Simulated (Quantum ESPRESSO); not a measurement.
# Band gap under strain: arsenene monolayer

Runs of arsenene monolayer, by PBE in Quantum ESPRESSO; each point is a run of its own.

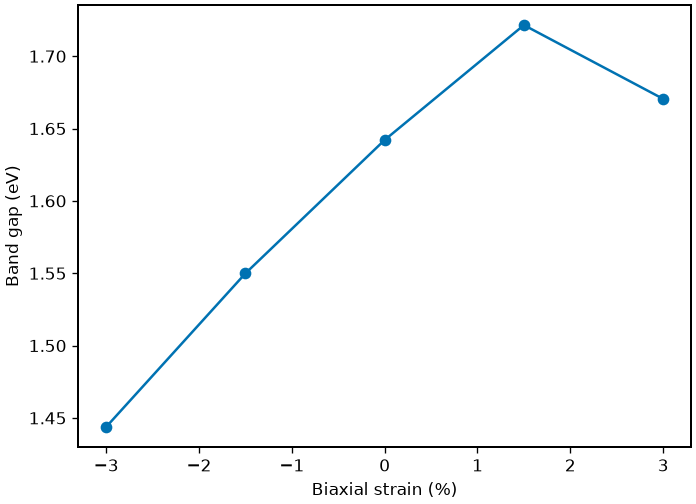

The gap is 1.64 eV in the starting cell, from which the strain counts, 1.44 eV at −3 % and 1.67 eV at +3 %. It is widest at 1.5 %. The gaps are taken between the mesh's k-points, so a finer mesh can make them a little smaller.

| Biaxial strain (%) | Band gap (eV) |
| --- | --- |
| −3 | 1.44 |
| −1.5 | 1.55 |
| 0 | 1.64 |
| 1.5 | 1.72 |
| 3 | 1.67 |

Unless a measurement is named, the values are calculated.

The run (Quantum ESPRESSO, whole script of 5 runs, PBE, As, k-mesh 12×12×1, cutoff 40 Ry) took 2.2 min on 2 MPI ranks of Arm Neoverse V2, shared host.

[This study's Quantum ESPRESSO runs used version 7.5.]
